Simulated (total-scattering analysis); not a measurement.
# Pair distribution function of liquid CaSiO₃

Liquid CaSiO₃ at 2200 K, in a periodic box of 70 atoms; ab initio molecular dynamics, DFT, PBE, plane waves, PAW, Langevin thermostat, no spin, fixed volume, run in the unnamed code. The density is 2.68 g/cm³, the mean pressure 3.8 GPa. All curves are averages over 0.6 ps. That is long enough for bond lengths and angles, too short for slow changes of the network. It starts from the last frame of a classical run.

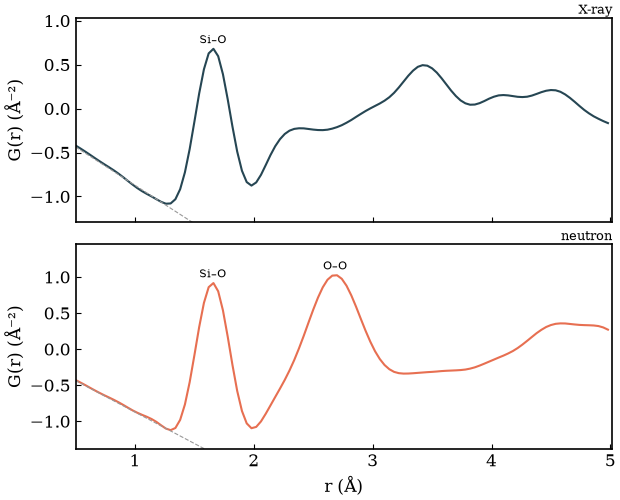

In the X-ray curve the peak at 1.66 Å comes mainly from Si–O pairs. In the neutron curve the peak at 1.65 Å comes mainly from Si–O pairs and that at 2.68 Å from O–O pairs. X-rays bring out Ca–Si (17 % of their weight at Q = 0, 6 % for neutrons), neutrons O–O (44 % against 17 %). The dashed line is −4πρ₀r, with 0.0694 atoms per Å³; G(r) runs along it at small r, where there are no pairs. The curves include the broadening of a measurement up to Q = 20 Å⁻¹ with a Lorch window.

Unless a measurement is named, the values are calculated.

Run time: 55 min on 4 threads of Arm Neoverse V2, shared host (unnamed code, dynamics of 527 steps, PBE, CaSiO3, 70 atoms, k-mesh 1×1×1, cutoff 420 eV).
